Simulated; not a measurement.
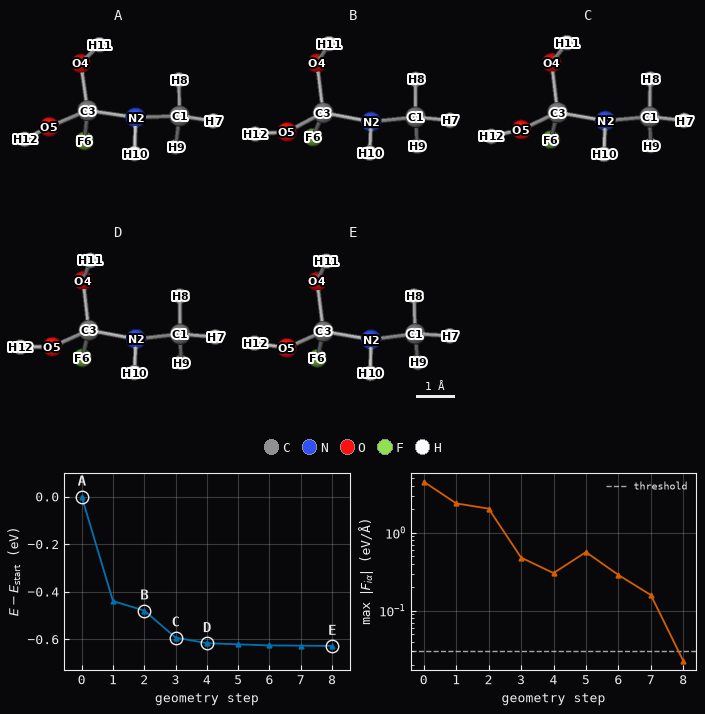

Frames of a relaxation of C2H6FNO2 (coarse preliminary run), marked on the history of the run. Style: ball-and-stick. Shown face on.

The start comes from a force field.

Computed with RKS PBE-D4/def2-SVP. (force threshold 0.03 eV/Å; at most 200 steps)

### What happens along the run?

H12 moves most after the best rigid fit: 0.43 Å. By element the largest moves are H 0.43 Å, N 0.15 Å, F 0.14 Å, O 0.14 Å, C 0.11 Å. Some distances before and after: C3–O4 1.292 → 1.394 Å, C1–H7 1.044 → 1.107 Å, C3–F6 1.356 → 1.405 Å, C1–H9 1.157 → 1.115 Å. Bond angles that change, for instance: O4–C3–F6 112.4° → 102.6°, C1–N2–H10 106.3° → 113.2°, C3–O5–H12 99.6° → 105.7°. Among other motions, groups turn about C3–O5 by about 30°, C3–O4 by about 20°. Over 8 geometry steps the energy falls by 0.628 eV. Largest force component: 4.5 eV/Å at the start, 0.023 eV/Å at the end. From step 0 to 2: H12 moves most (0.24 Å), energy −0.479 eV. From step 2 to 3: F6 moves most (0.10 Å), energy −0.114 eV. From step 3 to 4: H11 moves most (0.19 Å), energy −0.024 eV. From step 4 to 8: H12 moves most (0.11 Å), energy −0.012 eV.

```
step  E − E(0), eV  largest force component, eV/Å
   0        0.0000                         4.5398
   1       -0.4392                         2.3907
   2       -0.4790                         2.0464
   3       -0.5925                         0.4812
   4       -0.6161                         0.3042
   5       -0.6208                         0.5664
   6       -0.6254                         0.2880
   7       -0.6264                         0.1591
   8       -0.6277                         0.0227
```

The run behind this (12 atoms in its input) took 12 s (wall time) on 4 threads of Arm Neoverse V2. Command: `dft run in.yaml --threads 4 --pin off --events-out ev --progress --plain --max-ram 10444MiB`. The host was shared, and the program was a development build.
